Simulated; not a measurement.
# Cs2CdPbCl6 (ordered model alloy, started on the CsPbCl3 lattice) (P4/mmm): a band-gap study from LDA to G0W0 at the band limit

The study climbs from cheap functionals to G0W0 on Cs2CdPbCl6 (ordered model alloy, started on the CsPbCl3 lattice) (P4/mmm) and then asks what each convergence step is worth.

Method: density functionals, hybrids, G0W0, plane waves, PAW.

**1. The starting structure**

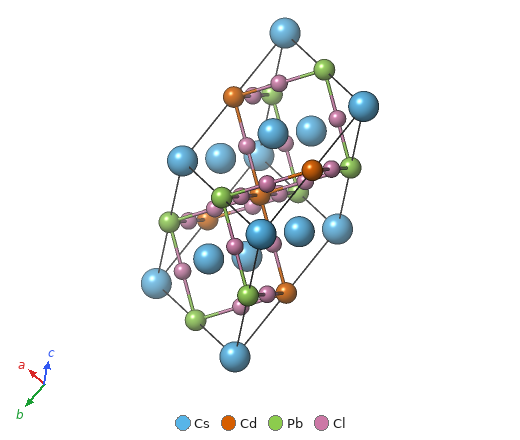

The starting structure, seen from a free direction (caesium blue, cadmium orange, lead green, chlorine pink). Some periodic images of atoms are drawn too.

The start is a generated structure, not a measured one. Spin-orbit coupling is left out unless a step names it.

**2. Relaxing the structure**

A relaxation at this level of theory: leftover forces would pass straight into the levels.

This step: DFT, LDA, plane waves, PAW; PAW set soft_1.

Contents of input.yaml:

```yaml
crystal:
  lattice:
    - [-5.6016001259, 5.6016001259, 5.6016001259]
    - [5.6016001259, -5.6016001259, 5.6016001259]
    - [5.6016001259, 5.6016001259, -5.6016001259]
  atoms:
    - { symbol: Cs, position: [0.0, 0.0, 0.0] }
    - { symbol: Cs, position: [0.5, 0.5, 0.0] }
    - { symbol: Cs, position: [0.5, 0.0, 0.5] }
    - { symbol: Cs, position: [0.0, 0.5, 0.5] }
    - { symbol: Cd, position: [0.5, 0.5, 0.5] }
    - { symbol: Pb, position: [0.0, 0.0, 0.5] }
    - { symbol: Cd, position: [0.0, 0.5, 0.0] }
    - { symbol: Pb, position: [0.5, 0.0, 0.0] }
    - { symbol: Cl, position: [0.25, 0.25, 0.5] }
    - { symbol: Cl, position: [0.75, 0.75, 0.5] }
    - { symbol: Cl, position: [0.75, 0.25, 0.0] }
    - { symbol: Cl, position: [0.25, 0.75, 0.0] }
    - { symbol: Cl, position: [0.5, 0.25, 0.25] }
    - { symbol: Cl, position: [0.0, 0.75, 0.25] }
    - { symbol: Cl, position: [0.0, 0.25, 0.75] }
    - { symbol: Cl, position: [0.5, 0.75, 0.75] }
    - { symbol: Cl, position: [0.25, 0.5, 0.25] }
    - { symbol: Cl, position: [0.75, 0.0, 0.25] }
    - { symbol: Cl, position: [0.75, 0.5, 0.75] }
    - { symbol: Cl, position: [0.25, 0.0, 0.75] }
kpoints:
  mp_grid: { grid: [2, 2, 2] }
hamiltonian:
  xc: lda
  pseudopotentials: { kind: paw, paw: { folder: soft_1 }, xc_functional: pbe }
scf:
  occupations: { method: fermi_dirac, width: 0.02 }
relax:
  f_tol: 0.02
  max_steps: 100
  cell: {}
```

The run is started by

```bash
> dft run input.yaml --threads 4 --pin off --max-ram 17510MiB --backend cpu --events-out ev --progress --plain --runs-dir out
```

Numbers of over 12 decimals in the logs are rounded to 6 here.

The log of the run:

```text
Engine: dft, aarch64-unknown-linux-gnu
Pseudopotentials: kind: paw
Pseudopotential: Cs, paw, valence charge 9, recommended cutoff 420 eV (normal), soft_1/Cs.paw
Pseudopotential: Cd, paw, valence charge 20, recommended cutoff 420 eV (normal), soft_1/Cd.paw
Pseudopotential: Pb, paw, valence charge 14, recommended cutoff 420 eV (normal), soft_1/Pb.paw
Pseudopotential: Cl, paw, valence charge 7, recommended cutoff 420 eV (normal), soft_1/Cl.paw
Functional definition: SPW92
  exchange = slater_x
  correlation = pw_c
Crystal: 20 atoms, lattice volume = 703.066 Å³
Basis set: ecut = 420 eV, 13811 PW (Γ)
Bands: 114, of which v1, the nominal top of the filled ones, is band 94 counted from 1 (93 counted from 0)
Symmetry: 32 space group operations
Space group: P4/mmm (ITA 123), of the structure as read, at distance tolerance 8.9e-5 Å
k-points: 4 of 8
Non-local potential: Cs, projectors of the file, l = 0: 3, l = 1: 2, l = 2: 2, l = 3: 2
Non-local potential: Cd, projectors of the file, l = 0: 3, l = 1: 2, l = 2: 2, l = 3: 1
Non-local potential: Pb, projectors of the file, l = 0: 2, l = 1: 2, l = 2: 2, l = 3: 1
Non-local potential: Cl, projectors of the file, l = 0: 2, l = 1: 2, l = 2: 1
PAW form: soft (Blöchl's): semilocal exchange-correlation on the pseudo side does not see the compensation charge
PAW frozen core: Cs, regenerated for the run's functional, and the local potential with it (the file was generated under x = pbe(κ = 0.804, μ = 0.219515), c = pbe(β = 0.066725))
PAW frozen core: Cd, regenerated for the run's functional, and the local potential with it (the file was generated under x = pbe(κ = 0.804, μ = 0.219515), c = pbe(β = 0.066725))
PAW frozen core: Pb, regenerated for the run's functional, and the local potential with it (the file was generated under x = pbe(κ = 0.804, μ = 0.219515), c = pbe(β = 0.066725))
PAW frozen core: Cl, regenerated for the run's functional, and the local potential with it (the file was generated under x = pbe(κ = 0.804, μ = 0.219515), c = pbe(β = 0.066725))
PAW one-centre angular grid: Cs, 194 points (default); XC on 64 Gauss nodes
PAW one-centre angular grid: Cd, 590 points (default); XC on 64 Gauss nodes
PAW one-centre angular grid: Pb, 590 points (default); XC on 64 Gauss nodes
PAW one-centre angular grid: Cl, 110 points (default); XC on 64 Gauss nodes
Initial density: superposition of atomic densities (chi_scale 0.1, normalization cell, long waves kept (reshape's long-wave potential 0.09 eV rms))
Initial wavefunctions: pseudopotential atomic-orbital guess
Functional: x = slater, c = lda
SCF iter   1: F=—  HF=-74030.641955 eV  |F-HF|=—  |Δ(HF+E_count)|=         —  Δρ=4.40e-2  dr2=3.00e1  ethr=3.10e-3  ⟨swp⟩=8.5  Hψ=2127  notcnv=0  defer=23
[...]
E_local      = -16736.709143  (includes V_loc(G=0)·N_el)
  E_nonlocal   = 1372.646855
  E_hartree    = 7081.630723
  E_xc         = -2713.399428
  E_vxc        = -2620.690059  (∫ρ·V_xc dr)
  E_paw        = -55187.953113  (= ΣΔE_a)
  E_vpaw       = -1740.226501  (= ΣTr[D̂ρ^β])
  E_aug_tail   = 0.001958  (compensation charges beyond the density's cutoff)
  E_ewald      = -11723.826874
  E_core_change = 4.746032  (= ΣΔE_core)
  E_smearing   = -0.000000  (= −TS)
  E_closure    = -0.000000  (closes the sum)
  Σ components = -74022.522972   (vs F -74022.522972, Δ=0.00e0)
--- Forces (eV/Å), atoms counted from 1 ---
  atom   1  Cs     0.00000000     0.00000000     0.00000000
  atom   2  Cs     0.00000000     0.00000000     0.00000000
  atom   3  Cs     0.00000000     0.00000000     0.00000000
  atom   4  Cs     0.00000000     0.00000000     0.00000000
  atom   5  Cd    -0.00000000     0.00000000    -0.00000000
  atom   6  Pb     0.00000000     0.00000000    -0.00000000
  atom   7  Cd    -0.00000000     0.00000000     0.00000000
  atom   8  Pb     0.00000000     0.00000000     0.00000000
[...]
atom  17  Cl    -0.00000000    -0.00000000    -0.00000000
  atom  18  Cl    -0.00000000    -0.00000000    -0.00000000
  atom  19  Cl    -0.00000000    -0.00000000    -0.00000000
  atom  20  Cl    -0.00000000    -0.00000000    -0.00000000
  max |Σ_I F_I| component: 6.94e-18 eV/Å
--- Stress (GPa, compression-positive) ---
       -0.004925       0.000000      -0.000000
        0.000000      -0.043041      -0.000000
        0.000000      -0.000000      -0.004925
  P = ⅓ Tr σ = -0.0176 GPa (-0.176 kbar)
--- Relaxed structure (5 steps of the walk, 5 accepted, 1 SCFs on fresh bases) ---
  F+E_penalty+E_count = -74022.52297192 eV   max|allowed force component| = 1.381e-2 eV/Å   (the final SCF, on the basis selected at the relaxed cell)
  cell:  # Å, volume = 602.3153 Å³
    - [-5.283728, 5.393653, 5.283728]
    - [5.283728, -5.393653, 5.283728]
    - [5.283728, 5.393653, -5.283728]
  atoms:
    - { symbol: Cs, position: [-8.361456155146116e-19, -1.378091847792601e-18, -5.419462322779893e-19] }
    - { symbol: Cs, position: [0.5, 0.5, -5.419462322779893e-19] }
    - { symbol: Cs, position: [0.500000, -1.378091847792601e-18, 0.500000] }
    - { symbol: Cs, position: [-8.361456155146112e-19, 0.5, 0.5] }
    - { symbol: Cd, position: [0.5, 0.5, 0.5] }
    - { symbol: Pb, position: [-2.7755575615628914e-17, 0.0, 0.5] }
    - { symbol: Cd, position: [2.7755575615628914e-17, 0.5, 2.7755575615628914e-17] }
    - { symbol: Pb, position: [0.5, 0.0, -2.7755575615628914e-17] }
    - { symbol: Cl, position: [0.261458, 0.261458, 0.5] }
    - { symbol: Cl, position: [0.738542, 0.738542, 0.5] }
    - { symbol: Cl, position: [0.761458, 0.261458, -5.551115123125783e-17] }
    - { symbol: Cl, position: [0.238542, 0.738542, 5.551115123125783e-17] }
    - { symbol: Cl, position: [0.5, 0.261458, 0.261458] }
    - { symbol: Cl, position: [5.551115123125783e-17, 0.738542, 0.238542] }
    - { symbol: Cl, position: [-5.551115123125783e-17, 0.261458, 0.761458] }
    - { symbol: Cl, position: [0.5, 0.738542, 0.738542] }
    - { symbol: Cl, position: [0.250000, 0.5, 0.25] }
    - { symbol: Cl, position: [0.75, 0.0, 0.250000] }
    - { symbol: Cl, position: [0.75, 0.5, 0.75] }
    - { symbol: Cl, position: [0.250000, 0.0, 0.75] }
[key lines of the parts left out:]
SCF converged after 6 iterations
Free energy (F): -74022.522972 eV
Fermi energy:    5.572702 eV
```

Wall time 31 s (4 threads of Arm Neoverse V1, shared host); peak memory 1.7 GiB.

Step by step:

| step | energy less that of the first step (eV) | largest force component (eV/Å) | pressure (GPa) | volume (Å³) |
| --- | --- | --- | --- | --- |
| 1 | 0.0000 | 0.7960 | -3.58 | 703.07 |
| 2 | -1.6543 | 0.2098 | -1.68 | 634.98 |
| 3 | -1.7736 | 0.2031 | 1.42 | 581.18 |
| 4 | -1.8730 | 0.0474 | -0.15 | 604.36 |
| 5 | -1.8754 | 0.0138 | -0.01 | 602.32 |
| 6* | -1.8707 | 0.0138 | -0.02 | 602.32 |

Relaxation steps marked * repeat the geometry before them on a plane-wave basis chosen anew for their cell, so energy and pressure can jump there.

The run keeps the 32 symmetry operations that it works with, so distortions that break them were not tested.

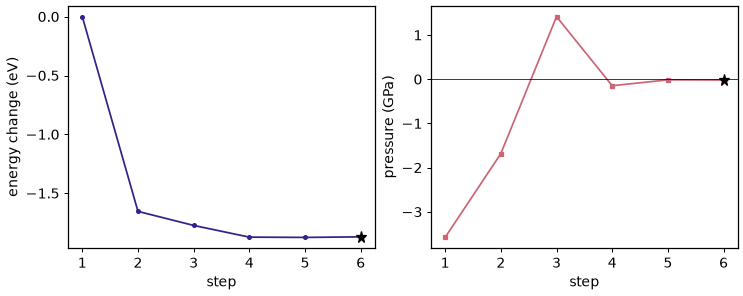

Energy and pressure along the relaxation. Stars mark steps on a basis chosen anew.

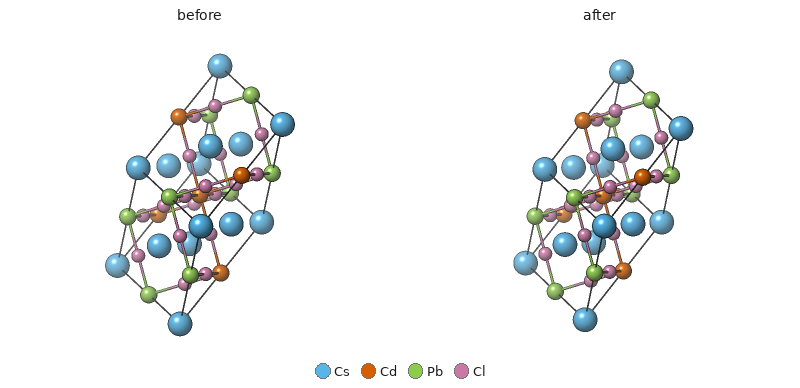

The structure before and after the relaxation, drawn at the same scale.

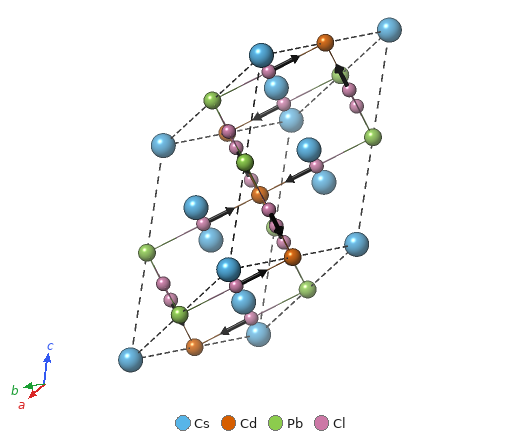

Displacements in the relaxation, exaggerated, measured against the changing cell; the longest in the cell stands for 0.12 Å. Some periodic images of atoms are drawn too.

| cell as run | before | after | change |
| --- | --- | --- | --- |
| a (Å) | 9.702 | 9.216 | -5.0 % |
| b (Å) | 9.702 | 9.216 | -5.0 % |
| c (Å) | 9.702 | 9.216 | -5.0 % |
| α (°) | 109.47 | 110.03 | +0.5 % |
| β (°) | 109.47 | 108.36 | -1.0 % |
| γ (°) | 109.47 | 110.03 | +0.5 % |
| volume (Å³/atom) | 35.15 | 30.12 | -14.3 % |

The atoms that moved most (Å, as changes of fractional coordinates times the final cell):

| atom | dx | dy | dz | length |
| --- | --- | --- | --- | --- |
| Cl13 | 0.121 | 0.000 | 0.000 | 0.121 |
| Cl11 | 0.000 | 0.000 | 0.121 | 0.121 |
| Cl9 | 0.000 | 0.000 | 0.121 | 0.121 |
| Cl15 | 0.121 | 0.000 | 0.000 | 0.121 |
| Cl12 | 0.000 | 0.000 | -0.121 | 0.121 |
| Cl14 | -0.121 | 0.000 | 0.000 | 0.121 |
| Cl16 | -0.121 | 0.000 | 0.000 | 0.121 |
| Cl10 | 0.000 | 0.000 | -0.121 | 0.121 |

The relaxed structure:

```cif
data_structure
_symmetry_space_group_name_H-M 'P 1'
_symmetry_Int_Tables_number 1
_cell_length_a 9.2156
_cell_length_b 9.2156
_cell_length_c 9.2156
_cell_angle_alpha 110.032
_cell_angle_beta 108.355
_cell_angle_gamma 110.032
_cell_volume 602.32
loop_
_atom_site_label
_atom_site_type_symbol
_atom_site_fract_x
_atom_site_fract_y
_atom_site_fract_z
_atom_site_occupancy
Cs1 Cs 0.00000 0.00000 0.00000 1
Cs2 Cs 0.50000 0.50000 0.00000 1
Cs3 Cs 0.50000 0.00000 0.50000 1
Cs4 Cs 0.00000 0.50000 0.50000 1
Cd5 Cd 0.50000 0.50000 0.50000 1
Pb6 Pb 0.00000 0.00000 0.50000 1
Cd7 Cd 0.00000 0.50000 0.00000 1
Pb8 Pb 0.50000 0.00000 0.00000 1
Cl9 Cl 0.26146 0.26146 0.50000 1
Cl10 Cl 0.73854 0.73854 0.50000 1
Cl11 Cl 0.76146 0.26146 0.00000 1
Cl12 Cl 0.23854 0.73854 0.00000 1
Cl13 Cl 0.50000 0.26146 0.26146 1
Cl14 Cl 0.00000 0.73854 0.23854 1
Cl15 Cl 0.00000 0.26146 0.76146 1
Cl16 Cl 0.50000 0.73854 0.73854 1
Cl17 Cl 0.25000 0.50000 0.25000 1
Cl18 Cl 0.75000 0.00000 0.25000 1
Cl19 Cl 0.75000 0.50000 0.75000 1
Cl20 Cl 0.25000 0.00000 0.75000 1
```

**3. LDA bands**

The cheap functional maps the bands first; the places of the edges decide which points the dearer methods must see.

Contents of input.yaml:

```yaml
crystal:
  lattice:
    - [-5.2837281916, 5.3936528615, 5.2837281916]
    - [5.2837281916, -5.3936528615, 5.2837281916]
    - [5.2837281916, 5.3936528615, -5.2837281916]
  atoms:
    - { symbol: Cs, position: [0.0, 0.0, 0.0] }
    - { symbol: Cs, position: [0.5, 0.5, 0.0] }
    - { symbol: Cs, position: [0.5, 0.0, 0.5] }
    - { symbol: Cs, position: [0.0, 0.5, 0.5] }
    - { symbol: Cd, position: [0.5, 0.5, 0.5] }
    - { symbol: Pb, position: [0.0, 0.0, 0.5] }
    - { symbol: Cd, position: [0.0, 0.5, 0.0] }
    - { symbol: Pb, position: [0.5, 0.0, 0.0] }
    - { symbol: Cl, position: [0.2614583485, 0.2614583485, 0.5] }
    - { symbol: Cl, position: [0.7385416515, 0.7385416515, 0.5] }
    - { symbol: Cl, position: [0.7614583485, 0.2614583485, 0.0] }
    - { symbol: Cl, position: [0.2385416515, 0.7385416515, 0.0] }
    - { symbol: Cl, position: [0.5, 0.2614583485, 0.2614583485] }
    - { symbol: Cl, position: [0.0, 0.7385416515, 0.2385416515] }
    - { symbol: Cl, position: [0.0, 0.2614583485, 0.7614583485] }
    - { symbol: Cl, position: [0.5, 0.7385416515, 0.7385416515] }
    - { symbol: Cl, position: [0.25, 0.5, 0.25] }
    - { symbol: Cl, position: [0.75, 0.0, 0.25] }
    - { symbol: Cl, position: [0.75, 0.5, 0.75] }
    - { symbol: Cl, position: [0.25, 0.0, 0.75] }
kpoints:
  mp_grid: { grid: [4, 4, 4] }
  band_path:
    path:
      - [[0.0, 0.0, 0.0], [0.5, 0.0, 0.0]]
      - [[0.0, 0.5, 0.0], [0.0, 0.0, 0.0], [0.0, 0.0, 0.5]]
      - [[0.5, 0.5, 0.5], [0.0, 0.0, 0.0]]
    npoints: 10
hamiltonian:
  xc: lda
  pseudopotentials: { kind: paw, paw: { folder: soft_1 }, xc_functional: pbe }
scf:
  occupations: { method: fermi_dirac, width: 0.02 }
  n_extra_bands: 10
output:
  eigenvalues: true
  forces: true
  stress: true
  write_density: true
  write_potential: true
  elf: true
  volumetric_format: npy
```

The log of the run:

```text
[...]
Crystal: 20 atoms, lattice volume = 602.315 Å³
Basis set: ecut = 420 eV, 11779 PW (Γ)
Bands: 104, of which v1, the nominal top of the filled ones, is band 94 counted from 1 (93 counted from 0)
Symmetry: 32 space group operations
[...]
k-points: 13 of 64
[...]
SCF iter   1: F=—  HF=-74031.622137 eV  |F-HF|=—  |Δ(HF+E_count)|=         —  Δρ=4.48e-2  dr2=2.33e1  ethr=3.10e-3  ⟨swp⟩=10.5  Hψ=6908  notcnv=0  defer=1
[...]
SCF iter   9: F=-74022.545701 eV  HF=-74022.545701 eV  |F-HF|=3.28e-8  |Δ(HF+E_count)|=   2.31e-7  Δρ=3.25e-6  dr2=9.53e-8  ethr=5.32e-11  ⟨swp⟩=23.4  Hψ=13813  notcnv=0
SCF 1 converged in 9 iterations: F = -74022.545701 eV  dr2 = 9.53e-8
[...]
NSCF: frozen V_eff on 43 k-points
SCF converged after 9 iterations
Free energy (F): -74022.545701 eV
[...]
Internal energy: -74022.545701 eV  (E = F + TS)
E sigma→0 (E₀):  -74022.545701 eV
Fermi energy:    5.572145 eV
[...]
--- Forces (eV/Å), atoms counted from 1 ---
  atom   1  Cs     0.00000000    -0.00000000     0.00000000
  atom   2  Cs     0.00000000    -0.00000000     0.00000000
  atom   3  Cs     0.00000000    -0.00000000     0.00000000
  atom   4  Cs     0.00000000    -0.00000000     0.00000000
  atom   5  Cd     0.00000000    -0.00000000     0.00000000
  atom   6  Pb     0.00000000    -0.00000000     0.00000000
  atom   7  Cd     0.00000000    -0.00000000     0.00000000
  atom   8  Pb     0.00000000    -0.00000000     0.00000000
  atom   9  Cl    -0.00000000     0.00000000    -0.01430412
  atom  10  Cl    -0.00000000    -0.00000000     0.01430412
  atom  11  Cl    -0.00000000     0.00000000    -0.01430412
  atom  12  Cl     0.00000000    -0.00000000     0.01430412
  atom  13  Cl    -0.01430412    -0.00000000    -0.00000000
  atom  14  Cl     0.01430412     0.00000000     0.00000000
  atom  15  Cl    -0.01430412    -0.00000000    -0.00000000
  atom  16  Cl     0.01430412     0.00000000     0.00000000
  atom  17  Cl     0.00000000    -0.00000000    -0.00000000
  atom  18  Cl     0.00000000     0.00000000     0.00000000
  atom  19  Cl     0.00000000    -0.00000000     0.00000000
  atom  20  Cl     0.00000000     0.00000000     0.00000000
  max |Σ_I F_I| component: 1.04e-17 eV/Å
--- Stress (GPa, compression-positive) ---
        0.003566      -0.000000       0.000000
        0.000000      -0.139711      -0.000000
        0.000000      -0.000000       0.003566
  P = ⅓ Tr σ = -0.0442 GPa (-0.442 kbar)
--- Band table (eV; the first three rows and the last of 13) ---
  k-point 0: bands = [... 90 lower, 3.0103, 3.0103, 3.2075, 4.7400, 7.5090, 8.0756, 8.2732, 8.2732, ... 6 higher]
  k-point 1: bands = [... 90 lower, 2.9258, 2.9565, 3.0427, 4.2656, 7.5001, 7.8985, 8.1369, 8.2710, ... 6 higher]
  k-point 2: bands = [... 90 lower, 2.8614, 2.8614, 3.4862, 3.4862, 7.3723, 7.3723, 8.2843, 8.2843, ... 6 higher]
  k-point 12: bands = [... 90 lower, 3.0521, 3.0521, 3.9895, 4.2324, 7.2146, 7.5768, 7.5768, 7.8325, ... 6 higher]
```

Run time: 53 s. Hardware: 4 threads; peak memory 2.5 GiB.

In the SCF lines HF is the Harris–Foulkes energy and dr2 the Hartree energy of the density residual, in eV; the loop may stop once dr2 is under the threshold and the program's other checks hold. Hψ counts applications of the Hamiltonian.

This step gave:

- pressure: -0.04419 GPa
- filled bands: 94
- gap: 1.678 eV
- valence top at: Γ
- conduction bottom at: Y
- least direct gap: 2.334 eV

In a supercell the zone is folded, so edges from different points of the primitive zone can meet at one k.

The electronic bands at the labelled points (eV, zero at the top of the highest nominally filled band):

| point | band 91 | band 92 | band 93 | band 94 | band 95 | band 96 | band 97 | band 98 |
| --- | --- | --- | --- | --- | --- | --- | --- | --- |
| Γ | -1.73 | -1.73 | -1.53 | 0.00 | 2.77 | 3.34 | 3.53 | 3.53 |
| X | -1.88 | -1.88 | -1.25 | -1.25 | 2.63 | 2.63 | 3.54 | 3.54 |
| jump to Y | -1.89 | -1.74 | -1.74 | -0.66 | 1.68 | 2.47 | 2.74 | 3.96 |
| Γ | -1.73 | -1.73 | -1.53 | 0.00 | 2.77 | 3.34 | 3.53 | 3.53 |
| Z | -1.88 | -1.88 | -1.25 | -1.25 | 2.63 | 2.63 | 3.54 | 3.54 |
| jump to R | -1.69 | -1.69 | -0.75 | -0.51 | 2.47 | 2.84 | 2.84 | 3.09 |
| Γ | -1.73 | -1.73 | -1.53 | 0.00 | 2.77 | 3.34 | 3.53 | 3.53 |

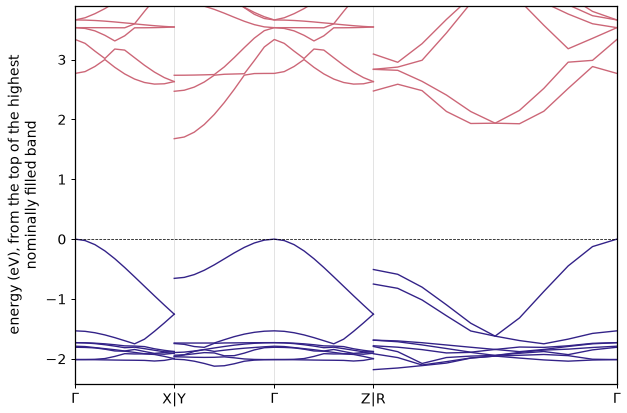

Electronic bands along the path; lines of filled and empty bands in two colours.

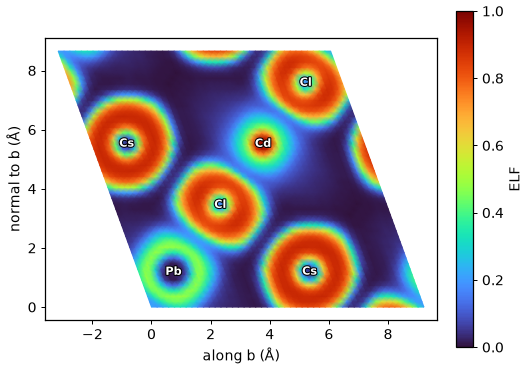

ELF in the bc plane at fractional x = 0.000, with atoms of Cs and Pb and Cd and Cl within 0.2 Å of it. It is the smooth field of the valence electrons, not physical close to the nuclei. The map starts off the cell's origin, so that atoms lie inside it.

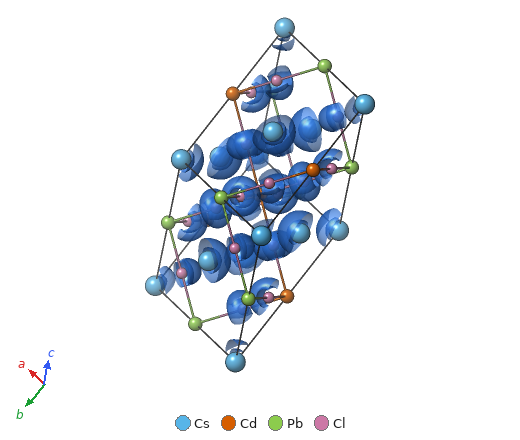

Surface of ELF = 0.85.

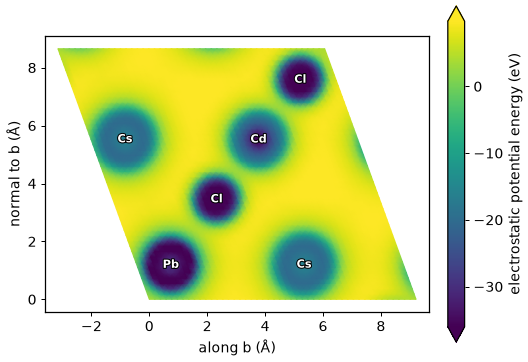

Electrostatic potential energy in the bc plane at fractional x = 0.000, with atoms of Cs and Pb and Cd and Cl within 0.2 Å of it. With pseudopotentials it is smooth inside the atoms' cores, unlike the true potential. The map starts off the cell's origin, so that atoms lie inside it.

(Part 1 of 2 ends here.)

[Paths, hosts, dates, memory and timing lines, banners, echoed tables and standing remarks are left out of the program output.]

[Logs are printed without paths, hosts, clocks, repeated set-up lines and the standing remarks that a program may print on its own settings, such as how far it seeks lower states.]

[Runs of the session that timed out or met a known fault of the program may be left out.]

[Cells called generated may have been cut or substituted from an entry of the Crystallography Open Database or the Materials Project.]

[Hosts, paths, dates, database ids (printed as entryN), source tags and the programs' standing remarks are cut or masked in the printed files.]
